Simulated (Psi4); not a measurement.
**SiHCl2O (SMILES [O][SiH](Cl)Cl) at UBLYP/6-311+G(d,p)**

Aim: the energy change on altering one bond length of SiHCl2O at UBLYP/6-311+G**, from 2 runs. 

The calculation is run with Psi4 1.11.

## Step 1: The structure to begin with

SiHCl2O: 5 atoms, total charge 0, spin state doublet. SMILES: `[O][SiH](Cl)Cl`. The shape is that of a PBE0-D4/def2-TZVP optimisation.

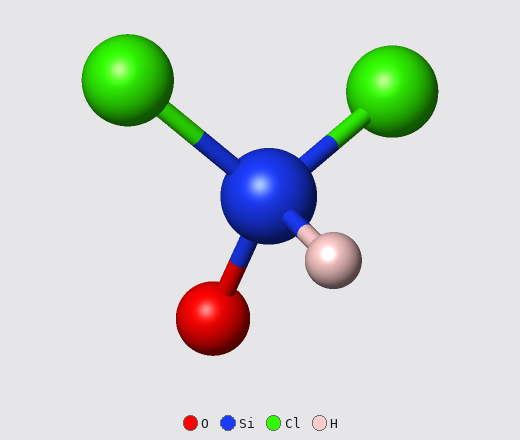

The structure, seen from a chosen angle (oxygen red, silicon blue, chlorine green, hydrogen pink).

## Step 2: The energy at UBLYP/6-311+G(d,p)

The input, calc.inp:

```
memory 1600 MB

molecule {
  0 2
  O      0.092100    -0.719000     1.517100
  Si     0.084300    -0.040000     0.014900
  Cl    -0.523700     1.894600     0.060800
  Cl    -1.112100    -1.056100    -1.269800
  H      1.509200    -0.153100    -0.364300
  symmetry c1
}

set {
  basis                6-311+G**
  reference            uks
  puream               true
  e_convergence        1e-09
  d_convergence        1e-08
  scf_type             pk
  dft_radial_points    99
  dft_spherical_points 590
  maxiter              200
}

energy_value, wavefunction = energy("blyp", return_wfn=True)
oeprop(wavefunction, "WIBERG_LOWDIN_INDICES", "DIPOLE", "MULLIKEN_CHARGES", title="BLYP")
print_variables()
```

The run is started by

```console
$ psi4 -i calc.inp -o calc.out -n 1
```

calc.out:

```text
[...]
  Running in c1 symmetry.
[...]
  Nuclear repulsion =  266.665462182626754
[...]
  Multiplicity = 2
[...]
  Nalpha       = 29
  Nbeta        = 28
[...]
    Number of basis functions: 118
[...]
   @UKS iter   1: -1285.20642569825782    3.83104e-01   9.43999e-03 ADIIS/DIIS
[...]
   @UKS iter  16: -1285.80525595053496   -4.54747e-13   8.20498e-09 DIIS
[...]
   @S^2 Observed:                7.527832500E-01
[...]
    Orbital Energies [Eh]
    ---------------------
    Alpha Occupied:
       1A   -100.776753     2A   -100.776745     3A    -65.551856
       4A    -18.845334     5A     -9.206603     6A     -9.206590
       7A     -7.038825     8A     -7.038816     9A     -7.031292
      10A     -7.031283    11A     -7.031003    12A     -7.030994
      13A     -5.151060    14A     -3.569833    15A     -3.568740
      16A     -3.567309    17A     -0.925892    18A     -0.795565
      19A     -0.773120    20A     -0.504256    21A     -0.418885
      22A     -0.401058    23A     -0.385913    24A     -0.353192
      25A     -0.328066    26A     -0.325286    27A     -0.312809
      28A     -0.309118    29A     -0.293638
    Alpha Virtual:
[...]
  @UKS Final Energy: -1285.80525595053496
   => Energetics <=
    Nuclear Repulsion Energy =            266.6654621826267544
    One-Electron Energy =               -2306.7716968219338014
    Two-Electron Energy =                 840.6800471582812406
    DFT Exchange-Correlation Energy =     -86.3790684695091784
    Empirical Dispersion Energy =           0.0000000000000000
    VV10 Nonlocal Energy =                  0.0000000000000000
    Total Energy =                      -1285.8052559505349564
[...]
 Multipole Moments:
 ------------------------------------------------------------------------------------
     Multipole            Electronic (a.u.)      Nuclear  (a.u.)        Total (a.u.)
 ------------------------------------------------------------------------------------
 L = 1.  Multiply by 2.5417464519 to convert [e a0] to [Debye]
 Dipole X            :         -2.1721674            2.5234885            0.3513211
 Dipole Y            :          0.9311863           -0.7906295            0.1405567
 Dipole Z            :         -1.1046589            0.6373724           -0.4672865
 Magnitude           :                                                    0.6012815
[...]
  Mulliken Charges: (a.u.)
   Center  Symbol    Alpha    Beta     Spin     Total
       1     O     4.56129  3.68816  0.87313 -0.24945
       2    SI     6.75844  6.75847 -0.00003  0.48310
       3    CL     8.55465  8.54436  0.01029 -0.09901
       4    CL     8.55465  8.54434  0.01031 -0.09899
       5     H     0.57097  0.46468  0.10629 -0.03564
   Total alpha = 29.00000, Total beta = 28.00000, Total charge = -0.00000
  Wiberg Bond Indices using Orthogonal Lowdin Orbitals:
  Total Bond Index:
[...]
```

Wall time 15 s (1 thread of AMD EPYC 9R45 (Zen 5), shared host); peak memory 0.7 GiB.

## Step 3: The distorted shape, same level

The input, calc.py:

```python
import psi4

psi4.set_memory('1600 MB')
psi4.set_num_threads(1)
psi4.core.set_output_file('run.log', False)

m = psi4.geometry("""
0 2
O
Si 1 1.648547
Cl 2 3.0426 1 111.93952
Cl 2 2.02837 1 111.93798 3 -121.91761
H 2 1.478825 1 101.39649 4 -119.04259
symmetry c1
no_reorient
no_com
""")

psi4.set_options({
    'basis': '6-311+G**',
    'reference': 'uks',
    'puream': True,
    'e_convergence': 1e-09,
    'd_convergence': 1e-08,
    'scf_type': 'pk',
    'dft_radial_points': 99,
    'dft_spherical_points': 590,
    'maxiter': 200,
})

e, wfn = psi4.energy("blyp", return_wfn=True)
psi4.oeprop(wfn, "MAYER_INDICES", "LOWDIN_CHARGES", "MULLIKEN_CHARGES", title="BLYP")
print('E =', round(e, 9))
```

The run is started by

```console
$ python calc.py
```

run.log:

```text
[...]
  Running in c1 symmetry.
[...]
  Nuclear repulsion =  230.137964514230816
[...]
  Multiplicity = 2
[...]
  Nalpha       = 29
  Nbeta        = 28
[...]
    Number of basis functions: 118
[...]
   @UKS iter   1: -1285.21128915138979    3.74073e-02   9.23779e-03 ADIIS/DIIS
[...]
   @UKS iter  43: -1285.74084897007833   -8.68567e-11   1.06610e-09 DIIS
[...]
   @S^2 Observed:                7.554409135E-01
[...]
    Orbital Energies [Eh]
    ---------------------
    Alpha Occupied:
       1A   -100.809177     2A   -100.768354     3A    -65.575287
       4A    -18.827778     5A     -9.238121     6A     -9.192666
       7A     -7.070437     8A     -7.063228     9A     -7.062370
      10A     -7.025807    11A     -7.021221    12A     -7.015639
      13A     -5.171839    14A     -3.592192    15A     -3.589370
      16A     -3.587059    17A     -0.903607    18A     -0.810832
      19A     -0.729683    20A     -0.510471    21A     -0.417659
      22A     -0.379147    23A     -0.366024    24A     -0.335060
      25A     -0.327144    26A     -0.318485    27A     -0.305646
      28A     -0.296442    29A     -0.282187
    Alpha Virtual:
[...]
  @UKS Final Energy: -1285.74084897007833
   => Energetics <=
    Nuclear Repulsion Energy =            230.1379645142308163
    One-Electron Energy =               -2233.5878628436280451
    Two-Electron Energy =                 803.9251879419098259
    DFT Exchange-Correlation Energy =     -86.2161385825910429
    Empirical Dispersion Energy =           0.0000000000000000
    VV10 Nonlocal Energy =                  0.0000000000000000
    Total Energy =                      -1285.7408489700783321
[...]
 Multipole Moments:
 ------------------------------------------------------------------------------------
     Multipole            Electronic (a.u.)      Nuclear  (a.u.)        Total (a.u.)
 ------------------------------------------------------------------------------------
 L = 1.  Multiply by 2.5417464519 to convert [e a0] to [Debye]
 Dipole X            :         -2.0750946            2.2385413            0.1634468
 Dipole Y            :         -0.9282709            1.8559765            0.9277056
 Dipole Z            :          1.7680936           -1.1653113            0.6027824
 Magnitude           :                                                    1.1183466
[...]
  Mulliken Charges: (a.u.)
   Center  Symbol    Alpha    Beta     Spin     Total
       1     O     4.43374  3.88134  0.55240 -0.31507
       2    SI     6.70370  6.76025 -0.05655  0.53605
       3    CL     8.81499  8.37376  0.44122 -0.18875
       4    CL     8.52507  8.49061  0.03446 -0.01567
       5     H     0.52251  0.49405  0.02846 -0.01656
   Total alpha = 29.00000, Total beta = 28.00000, Total charge =  0.00000
  Lowdin Charges: (a.u.)
   Center  Symbol    Alpha    Beta     Spin     Total
       1     O     4.50559  3.96441  0.54118 -0.47000
[...]
```

The script printed:

```text
E = -1285.74084897
```

Wall time 37 s (1 thread of AMD EPYC 9R45 (Zen 5), shared host); peak memory 0.7 GiB.

## Step 4: Outcome

Level: UBLYP/6-311+G**.

| quantity | value |
| --- | --- |
| first shape: total energy | -1285.80526 Eh |
| first shape: dipole moment | 1.53 D |
| first shape: HOMO energy (highest over α and β) | -7.74 eV |
| first shape: LUMO energy (lowest over α and β) | -7.26 eV |
| first shape: ⟨S²⟩ | 0.753 |
| distorted shape: total energy | -1285.74085 Eh |
| distorted shape: dipole moment | 2.84 D |
| distorted shape: HOMO energy (highest over α and β) | -7.51 eV |
| distorted shape: LUMO energy (lowest over α and β) | -7.47 eV |
| distorted shape: ⟨S²⟩ | 0.755 |
| energy change with the Si2–Cl3 bond stretched from 2.028 to 3.043 Å | 1.753 eV |

**Reading.** With the Si2–Cl3 bond stretched from 2.028 to 3.043 Å the energy rises by 1.75 eV (40 kcal/mol). The first shape isn't relaxed at this level, so the change isn't measured from a minimum. Mulliken charges (first shape) run from -0.25 on O1 to +0.48 on Si2; in a basis this large or diffuse they mean little. Mulliken charges (distorted shape) run from -0.32 on O1 to +0.54 on Si2; in a basis this large or diffuse they mean little.
